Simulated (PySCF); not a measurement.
**C4H8 (isobutene) at 6 levels**

Aim: a comparison of 6 runs (B2PLYP/6-31G*, BHLYP/6-31G*, M06-2X/6-31G*, TPSS/6-31G*, r2SCAN/6-31G*, revPBE/6-31G*) of C4H8 (isobutene). 

The results are computed with PySCF 2.14.0.

1 further run of the same task is left out (set aside as unsound or not needed).

**1. The system as given**

C4H8 has 12 atoms, charge 0, and is taken as a singlet. As SMILES, `C=C(C)C`. The coordinates come from a PBE0-D4/def2-TZVP relaxation.

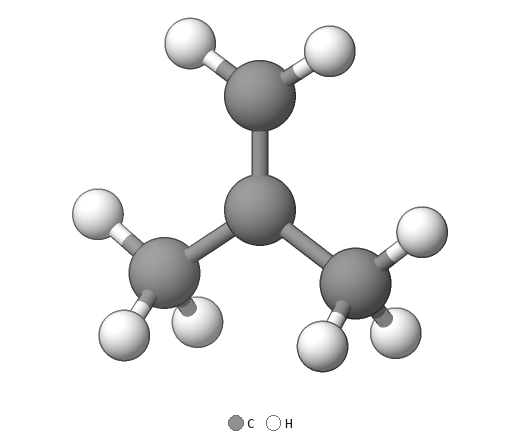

Viewed from a chosen angle; carbon grey, hydrogen white.

**2. The energy at B2PLYP/6-31G(d) (spherical functions) (run 1)**

File geometry.xyz:

```xyz
12

C     -0.574120     1.411480    -0.250890
C     -0.080110     0.196690    -0.034980
C      0.052960    -0.375770     1.340390
C      0.379100    -0.686080    -1.151630
H     -0.665480     1.815140    -1.253360
H     -0.904100     2.041770     0.567700
H     -0.516670    -1.306910     1.430310
H     -0.299190     0.318290     2.104310
H      1.096630    -0.627710     1.556930
H     -0.178340    -1.628870    -1.155760
H      0.254300    -0.208180    -2.123920
H      1.435040    -0.949860    -1.029100
```

File job.py:

```python
# C=C(C)C
from pyscf import gto, dft, mp

mol = gto.M(
    atom='geometry.xyz',
    spin=0,
    basis='6-31g*',
    max_memory=1860,
    verbose=3,
    charge=0,
)

mf = dft.RKS(mol, xc='0.53*HF + 0.47*B88, 0.73*LYP')
mf.conv_tol = 1e-10
mf.grids.level = 5
mf.kernel()
if not mf.converged:
    mf = mf.newton().run(mf.mo_coeff, mf.mo_occ)

pt = mp.MP2(mf, frozen=4).run()
e_final = mf.e_tot + 0.27 * pt.e_corr
print('PT2 part  %.8f' % (0.27 * pt.e_corr))
print('E(%s) = %.9f' % ('B2PLYP', e_final))
```

Launch:

```sh
$ OMP_NUM_THREADS=1 python job.py
```

The program printed:

```text
converged SCF energy = -156.840485588001
E(RMP2) = -157.467924979324  E_corr = -0.627439391323083
E(SCS-RMP2) = -157.465490619262  E_corr = -0.625005031260757
PT2 part  -0.16940864
E(B2PLYP) = -157.009894224
```

It took 18 s on 1 thread of Arm Neoverse V1, shared host; peak memory 0.36 GiB.

**3. A single-point energy at BHLYP/6-31G(d) (spherical functions) (run 2)**

File run.py:

```python
# C=C(C)C
from pyscf import gto, dft

mol = gto.M(
    atom='''
C     -1.084930     2.667311    -0.474113
C     -0.151386     0.371690    -0.066103
C      0.100080    -0.710102     2.532970
C      0.716395    -1.296503    -2.176265
H     -1.257575     3.430117    -2.368507
H     -1.708501     3.858386     1.072798
H     -0.976365    -2.469702     2.702894
H     -0.565387     0.601481     3.976570
H      2.072330    -1.186200     2.942171
H     -0.337014    -3.078118    -2.184070
H      0.480557    -0.393403    -4.013627
H      2.711833    -1.794975    -1.944717
''',
    basis='6-31g*',
    verbose=3,
    max_memory=1860,
    unit='bohr',
    charge=0,
    spin=0,
)

mf = dft.RKS(mol)
mf.xc = 'bhandhlyp'
mf.conv_tol = 1e-10
mf.grids.level = 5
mf.kernel()
if not mf.converged:
    mf = mf.newton().run(mf.mo_coeff, mf.mo_occ)

e_tot = mf.e_tot
print(f'total energy: {e_tot:.8f} hartree')
```

Launch:

```sh
$ OMP_NUM_THREADS=1 python run.py
```

The program printed:

```text
converged SCF energy = -157.114610348388
total energy: -157.11461035 hartree
```

Wall time 18 s (1 thread of Arm Neoverse V1, shared host); peak memory 0.37 GiB.

Runs 3 to 5 aren't shown in full; the table further down has their settings and results.

**4. The energy at revPBE/6-31G(d) (spherical functions) (run 6)**

File calc.py:

```python
from pyscf import gto, dft

mol = gto.M(
    atom=[
    ('C', (-0.574120, 1.411480, -0.250890)),
    ('C', (-0.080110, 0.196690, -0.034980)),
    ('C', (0.052960, -0.375770, 1.340390)),
    ('C', (0.379100, -0.686080, -1.151630)),
    ('H', (-0.665480, 1.815140, -1.253360)),
    ('H', (-0.904100, 2.041770, 0.567700)),
    ('H', (-0.516670, -1.306910, 1.430310)),
    ('H', (-0.299190, 0.318290, 2.104310)),
    ('H', (1.096630, -0.627710, 1.556930)),
    ('H', (-0.178340, -1.628870, -1.155760)),
    ('H', (0.254300, -0.208180, -2.123920)),
    ('H', (1.435040, -0.949860, -1.029100)),
],
    verbose=3,
    basis='6-31g*',
    max_memory=1860,
    spin=0,
    charge=0,
)

mf = dft.RKS(mol)
mf.xc = 'revpbe'
mf.grids.level = 5
mf.conv_tol = 1e-10
mf.kernel()
if not mf.converged:
    mf = mf.newton().run(mf.mo_coeff, mf.mo_occ)

energy = mf.e_tot
print(f'total energy: {energy:.8f} hartree')
```

Launch:

```sh
$ OMP_NUM_THREADS=1 python calc.py
```

The program printed:

```text
converged SCF energy = -157.167297203705
total energy: -157.16729720 hartree
```

Wall time 18 s (1 thread of Arm Neoverse V1, shared host); peak memory 0.36 GiB.

**5. Overview of the runs**

```
run                                level  frozen core orbitals  energy (Eh)  dipole moment (D)  HOMO energy (eV)  LUMO energy (eV)  wall time
  1  B2PLYP/6-31G* (spherical functions)                     4  -157.009894               0.49             -7.70              2.67       18 s
  2   BHLYP/6-31G* (spherical functions)                     –  -157.114610               0.49             -7.78              2.32       18 s
  3  M06-2X/6-31G* (spherical functions)                     –  -157.131608               0.49             -8.03              2.03       35 s
  4    TPSS/6-31G* (spherical functions)                     –  -157.248415               0.50             -5.67              0.21       36 s
  5  r2SCAN/6-31G* (spherical functions)                     –  -157.108839               0.57             -5.86              0.23       35 s
  6  revPBE/6-31G* (spherical functions)                     –  -157.167297               0.54             -5.56              0.11       18 s
```

**6. What came out**

| quantity | value |
| --- | --- |
| run 6: total energy | -157.16730 Eh |
| run 6: dipole moment | 0.54 D |
| run 6: HOMO energy | -5.56 eV |
| run 6: LUMO energy | 0.11 eV |
| run 6: HOMO–LUMO gap | 5.67 eV |

**Reading.** The dipole moment (its size) runs from 0.49 D (B2PLYP/6-31G*) to 0.57 D (r2SCAN/6-31G*). A double hybrid's value is that of its SCF part. The HOMO–LUMO gap runs from 5.67 eV (revPBE/6-31G*) to 10.36 eV (B2PLYP/6-31G*). Totals of different functionals can't be ranked against each other. All runs together took 2.7 min, the longest 36 s.
